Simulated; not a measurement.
# How the atoms of SnSeS vibrate

A single layer of SnSeS with a hexagonal cell, 3.1 Å from its lowest to its highest nuclei; a = 3.724 Å in the plane. Drawn are two of the zone-centre modes. The arrows give direction and relative size of each atom's displacement. Modes computed with PBEsol by linear response.

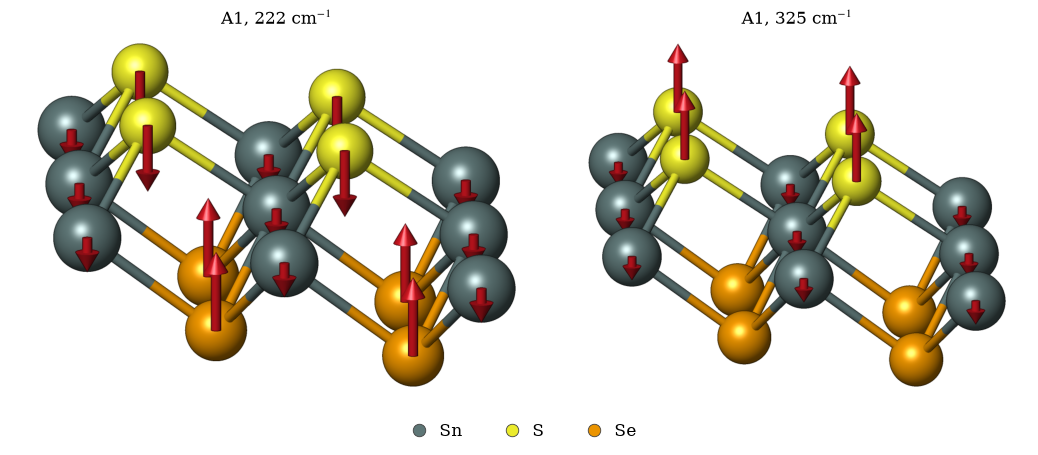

- The A1 mode at 222 cm⁻¹: Se has 63 % of the kinetic energy. It is seen in Raman scattering.
- The A1 mode at 325 cm⁻¹: S has 68 % of the kinetic energy. It is seen in Raman scattering.

Away from the zone centre this structure has imaginary frequencies with PBEsol, so it isn't stable at this level.

Cost of the run (DFPT phonons and Raman tensors, PBEsol, SnSeS, 3 atoms, k-mesh 12×12×1, cutoff 420 eV): 7.8 min of wall time on 8 threads of Arm Neoverse V2, shared host.
